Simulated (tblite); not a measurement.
Run report: SiH$_{3}$O, frequency calculation

The run: frequency calculation of SiH$_{3}$O, multiplicity 2. Method and program: GFN2-xTB harmonic vibrations, gas phase (tblite 0.8.0).

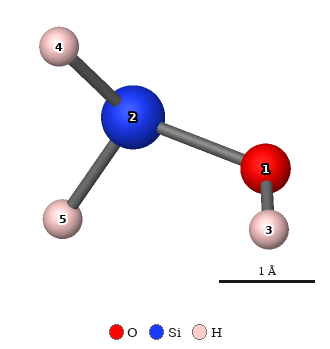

Fig. 1: The structure as given in the input (ball-and-stick view, seen at a tilt; atoms are numbered from 1 in the order of the input). Bond lengths as drawn: H–O 0.96 Å, H–Si 1.46 Å and O–Si 1.63 Å.

## Input file
```
{"job": {"kind": "ir", "xc": "GFN2-xTB", "basis": "xTB"}, "charge": 0, "multiplicity": 2}
O      1.068946    -0.245165    -0.375872
Si    -0.532997     0.025833    -0.409157
H      1.589603    -0.199424     0.427501
H     -0.849273     1.398507    -0.038680
H     -1.259035    -0.974046     0.361837
```

The first line tells a small driver script what to run in tblite; the rest is the geometry in Å.

Hardware: 1 CPU thread, shared host.

Command:
```bash
OMP_NUM_THREADS=1 python <driver script> task.json out
```

## Log
```
mode    cm-1     km/mol
  1     278.8     99.35
  2     581.9     93.67
  3     622.2     95.50
  4     767.4    262.90
  5     793.2     39.17
  6     893.6    134.56
  7    2288.3    638.63
  8    2304.7     93.05
  9    3520.5     26.47
ZPE 72.078  H(298)-E 84.593  G(298)-E 7.312 kJ/mol  S 259.20 J/(mol K)
```

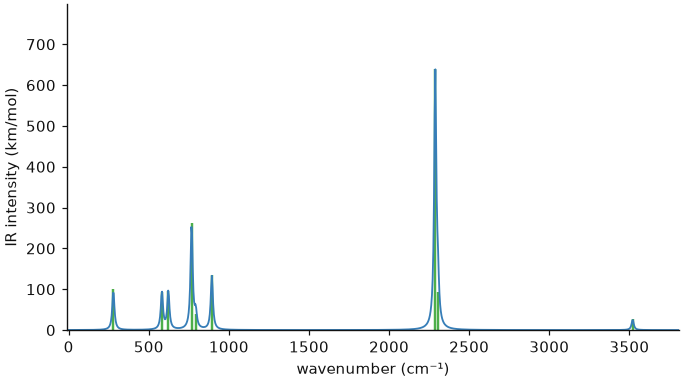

Fig. 2: Harmonic infrared spectrum, unscaled: sticks (degenerate modes added up, dark ones marked on the axis) with a Lorentzian envelope of 16 cm⁻¹ full width, scaled to the tallest stick. 9 modes from 279 to 3520 cm⁻¹, none imaginary. The strongest line is at 2288 cm⁻¹ (639 km/mol). All modes, in cm⁻¹ (km/mol): 279 (99), 582 (94), 622 (96), 767 (263), 793 (39), 894 (135), 2288 (639), 2305 (93), 3520 (26).

## Results in brief

| quantity | value |
| --- | --- |
| outcome | converged |
| total energy | −198.7668 eV |
| zero-point energy | 17.2270 kcal/mol |
| peak memory | 0.19 GiB |

Cost: the GFN2-xTB harmonic vibrations run behind this (5 atoms in its input) took 0.09 s of wall time on one thread of AMD EPYC 7B13. The machine was shared, so the time is rough.
